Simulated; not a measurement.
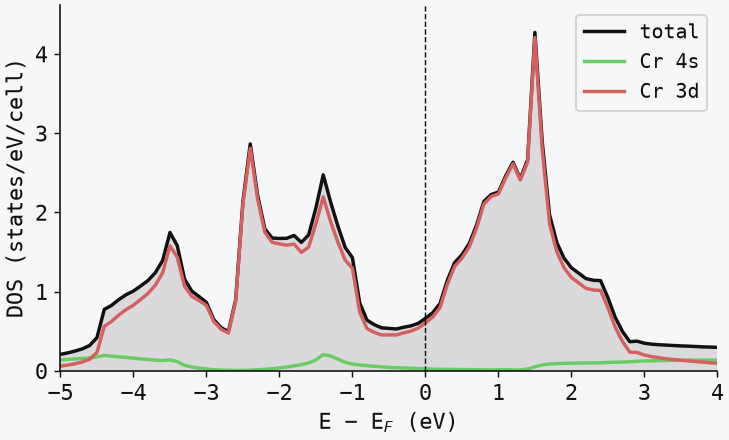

Write a caption that states what the plot shows.

Density of states of Cr, space group Im-3m (No. 229), 1 atom in the cell, bcc type. Computed with an electronic-structure code: DFT PBE, spin-orbit coupling, plane waves, PAW, 20×20×20 k mesh, 600 eV cutoff. Energies are counted from the Fermi level. The partial curves are projected on Löwdin-orthogonalised atomic shells.

It is a metal. The density of states at the Fermi level is about 0.68 per eV and cell (mean within 0.25 eV). By projected weight, the states within 0.3 eV of the Fermi level are Cr 3d almost alone. Over the range shown, the centre of the Cr 3d weight lies 0.5 eV below the Fermi level, and about 50 % of the shell is filled. The tallest peak in the window is at 1.5 eV; by projected weight it is Cr 3d almost alone.

Some starting moments didn't survive the run.

A run of the PBE single point with spin-orbit coupling behind this took 52 s (wall time) on 4 threads (processor not recorded). The program was a development build.
